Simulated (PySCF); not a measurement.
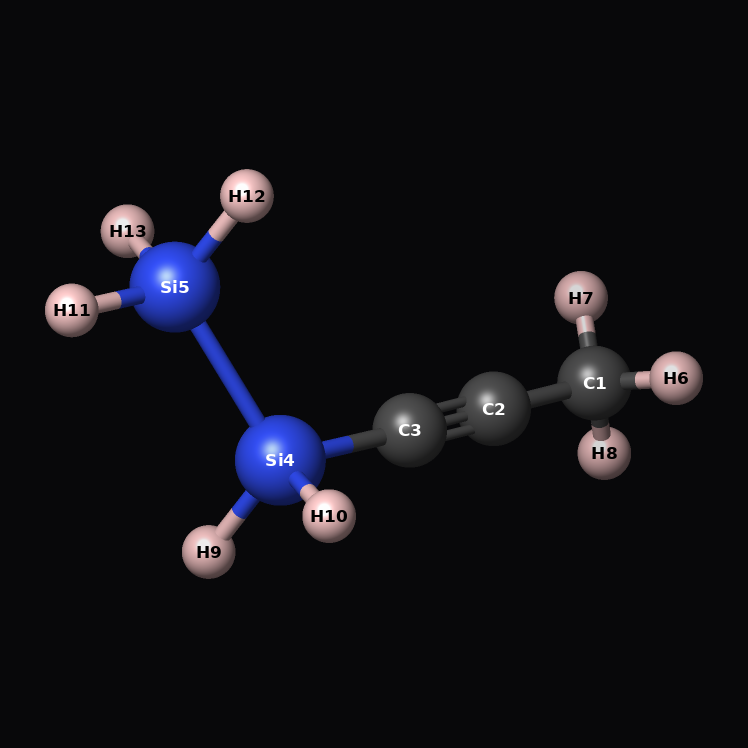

The computed structure is the end point of a GFN2-xTB optimisation. No frequency run is at hand to confirm it as a minimum. Properties computed with B3LYP/pcJ-1 indirect spin-spin coupling, non-relativistic, gas phase (PySCF 2.14.0). Isotopes: 13C, 1H, 29Si.

Give the spin–spin coupling constants of these pairs, with the number of bonds between them: C3/Si4, Si4/H10, Si4/Si5, Si5/H11, Si5/H12, C2/Si4, Si4/H11, Si4/H13, C2/Si5.

```
    pair  bonds apart  J (Hz)
 C3, Si4            1   −89.1
Si4, H10            1  −217.1
Si4, Si5            1    94.7
Si5, H11            1  −194.4
Si5, H12            1  −205.8
 C2, Si4            2   −18.5
Si4, H11            2   −12.5
Si4, H13            2    −7.1
 C2, Si5            3    −2.7
```

The geometry is semi-empirical. Around Si such bond lengths and angles can be off by a tenth of an ångström or more and by several degrees, and values that hang on the shape move with them.

The B3LYP/pcJ-1 indirect spin-spin coupling run behind this (13 atoms in its input) took 36 s on one thread (processor not recorded).
